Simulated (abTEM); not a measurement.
# Simulated microscope pictures of LiPd along [110]

LiPd, cubic, space group Pm3̄m (No. 221), with a = 2.997 Å. Multislice simulation (abTEM) with 200 keV electrons focused to a probe of 18 mrad half-angle, through 34 Å of crystal along [110], averaged over 2 snapshots of vibrating atoms. The potential is that of free atoms plus the change by bonding from a PBE density from GPAW (a 550 eV cutoff and 8 × 8 × 8 k-points). The annular bright-field detector collects from 9 to 18 mrad. Columns that are equal by symmetry are averaged. Symbols in the lower left quarter mark the atom columns.

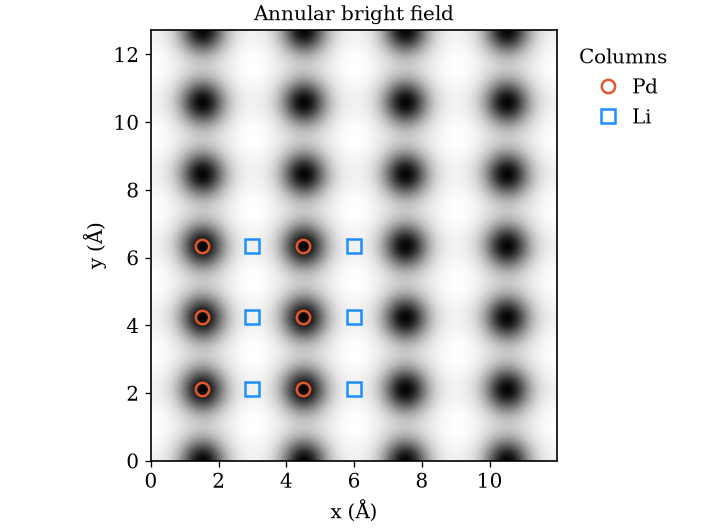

In the annular bright field atoms are dark: the Pd column lies about 37 % under the open gap. Li hardly shows in this way.

Whether LiPd takes this structure at room conditions isn't tested here.

Measured cost: 34 s on 1 thread of Intel Xeon at 2.80GHz (Skylake/Cascade Lake), shared host (abTEM, STEM image, LiPd).
